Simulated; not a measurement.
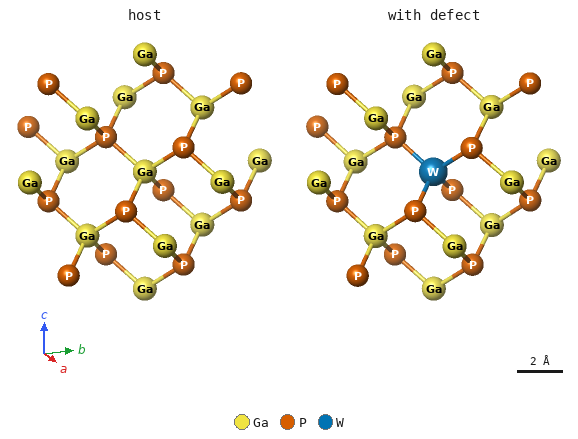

Left: perfect GaP. Right: the same region with one point defect, after relaxing the atoms in a supercell of 64 sites. Style: ball-and-stick. Shown: the atoms within 6.0 Å of one point, in a slice 4.2 Å thick across the line of sight, slightly off an axis.

Computed with an electronic-structure code, DFT, PBEsol, PAW, plane waves. (plane-wave cutoff 420 eV; k-point mesh 1 × 1 × 1; mesh shifted by (0.25, 0.25, 0.25); no spin polarisation) Fermi-Dirac smearing of 0.01 eV. A uniform background neutralises the charged cell. The axes drawn are those of the host's conventional cell.

What kind of defect was made?

A gallium atom is replaced by tungsten.

The charge state of the cell is +1.

What does the relaxation do around it?

In the host the Ga atom has 4 P at 2.35 Å; the W atom ends with 4 P at 2.32 to 2.33 Å. Of the host's atoms, a phosphorus atom moves furthest from its site, by 0.06 Å.

Limits of the set-up: the cell is charged, on a uniform background, and energies carry no finite-size correction.

Time and hardware: the PBEsol relaxation behind this (64 atoms in its input) took 4.5 s of wall time on one NVIDIA GB200 GPU, with 8 threads of Arm Neoverse V2. The machine was shared, and the program was a development build.
